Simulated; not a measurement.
# Short-range order in 50SiO₂–25CaO–25Al₂O₃ (mol %) glass

A 50SiO₂–25CaO–25Al₂O₃ (mol %) glass at 2.77 g/cm³. 117 atoms were melted at 4000 K with the pair potential of Pedone and co-workers (2006) and cooled to 300 K at 60 K/ps. After that cell and atoms were relaxed with PBE, which took the density from 2.71 to 2.77 g/cm³. g(r) compares the number of pairs at each distance with that of a uniform spread of atoms, here smoothed by 0.09 Å. Other pairs aren't drawn.

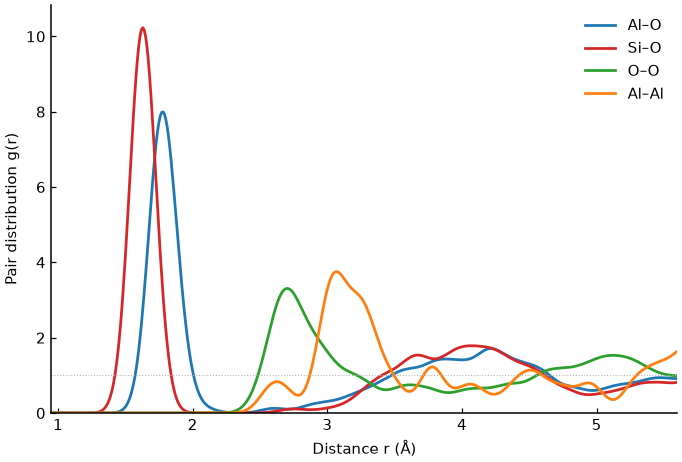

The Al–O bonds average 1.80 Å, with a spread of 0.07 Å, and no Al–O pair lies between 2.11 and 2.60 Å, so neighbours can be counted without a choice of cutoff: 4.11 for each Al atom on average. The Si–O bonds average 1.64 Å, with a spread of 0.03 Å, and no Si–O pair lies between 1.73 and 2.70 Å, so neighbours can be counted without a choice of cutoff: every Si atom has four. Real glass of this kind has fewer aluminium atoms without exactly four oxygens; some of these come from the fast quench. Beyond 5.6 Å, half the width of the box, the cell's own copies would show.

Unless a measurement is named, the values are calculated.

Cost of the run (cell relaxation, PBE, CaAl2Si2O8, 117 atoms, k-mesh 1×1×1, cutoff 420 eV): 2.6 min of wall time on 8 threads of Arm Neoverse V2, shared host.
